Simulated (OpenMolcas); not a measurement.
# GeSiH4O (SMILES [SiH3][O][GeH]): the dipole moment, rung by rung

The species is GeSiH4O (7 atoms), meant as a singlet with charge 0. SMILES: `[SiH3][O][GeH]`. The coordinates come from a PBE0-D4/def2-TZVP relaxation. This is one conformer, not always the lowest.

```xyz
7

Si   -0.7417    0.6509   -0.2965
O     0.5335   -0.1393    0.3737
Ge    1.2614   -1.7562    0.1342
H    -1.4092   -0.1976   -1.3238
H    -0.2609    1.9013   -0.9375
H    -1.7225    0.9881    0.7664
H     2.4008   -1.5151    1.2380
```

Quantity: the dipole moment, in D. The values are calculated.

```
          level             kind     program  value (D)  CPU time
    HF/def2-SVP     Hartree–Fock  OpenMolcas       1.05     7.5 s
  BLYP/def2-SVP              GGA  OpenMolcas       0.74      23 s
revPBE/def2-SVP              GGA  OpenMolcas       0.68      24 s
  TPSS/def2-SVP         meta-GGA  OpenMolcas       0.71      33 s
r2SCAN/def2-SVP         meta-GGA  OpenMolcas       0.70      31 s
 B3LYP/def2-SVP    global hybrid  OpenMolcas       0.85      23 s
 BHLYP/def2-SVP    global hybrid  OpenMolcas       0.98      22 s
M06-2X/def2-SVP  hybrid meta-GGA  OpenMolcas       0.81      26 s
```

All-electron rows without a relativistic Hamiltonian named are non-relativistic. The values span 0.68 to 1.05 D. Magnitudes only. Times are those of the runs behind each value, whatever else they computed, on shared processors: orders of magnitude only.

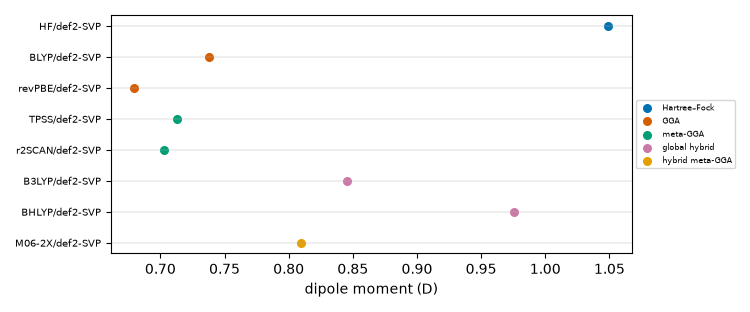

The values of the table, level by level.

Timing: 8 timed runs behind this (inputs of 7 atoms) needed 7.8 to 34 s of wall time each (median 24 s), on one thread of Intel Xeon Platinum 8375C (Ice Lake). Launch command of the longest: `pymolcas mol.inp > mol.log`. The hosts were shared with other jobs.
